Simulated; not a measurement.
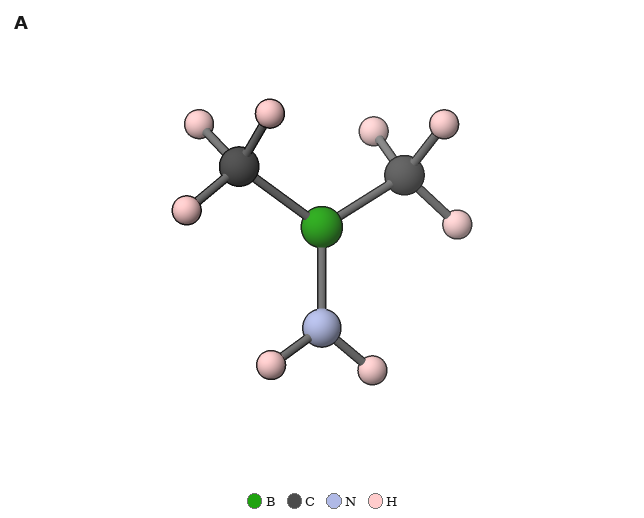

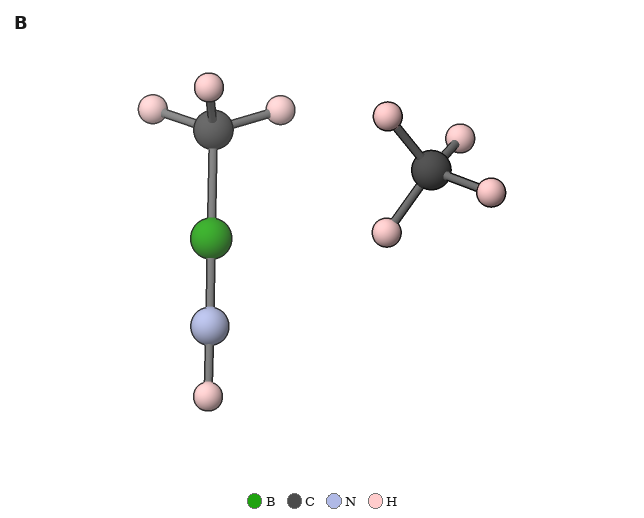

2 stationary structures of one formula. Geometries: PBE0-D4/def2-TZVP. Electronic energies: CCSD(T)/CBS (MP2 limit from def2-TZVPP and def2-QZVPP plus CCSD(T) − MP2), without zero-point energy. No frequency run is at hand to confirm each as a minimum. Each is one conformer, not always the lowest.

Which structure is the most stable?

Answer. A is lowest (a minimum); B lies 29.4 kcal/mol above it.

Give E(B) − E(A) in kcal/mol at these levels too: ωB97X-V/def2-TZVPP; ωB97M-V/def2-SVP; B3LYP-D4/6-31G; r2SCAN-D4/def2-TZVPP; CCSD(T)/CBS (MP2 limit from def2-TZVPP and def2-QZVPP plus CCSD(T) − MP2); RHF/STO-3G; r2SCAN0-D4/def2-TZVPP; direct RPA on PBE orbitals (frozen core)/def2-TZVPP.

| level | E(B) − E(A) (kcal/mol) |
| --- | --- |
| ωB97X-V/def2-TZVPP | +31.6 |
| ωB97M-V/def2-SVP | +31.7 |
| B3LYP-D4/6-31G | +27.3 |
| r2SCAN-D4/def2-TZVPP | +31.1 |
| CCSD(T)/CBS (MP2 limit from def2-TZVPP and def2-QZVPP plus CCSD(T) − MP2) | +29.4 |
| RHF/STO-3G | +47.0 |
| r2SCAN0-D4/def2-TZVPP | +33.2 |
| direct RPA on PBE orbitals (frozen core)/def2-TZVPP | +28.3 |

Timing: 14 of the runs behind this (inputs of 12 atoms) took 0.1 to 5.5 s of wall time each (median 2.8 s), on 4 threads of Arm Neoverse V1. Among them: B3LYP-D4/6-31G (2 runs), 0.5 s each; wB97X-V/def2-TZVPP (2 runs), 4.8 to 5.5 s each. This isn't a like-for-like benchmark. The hosts were shared, so the times are rough. The program was a development build.
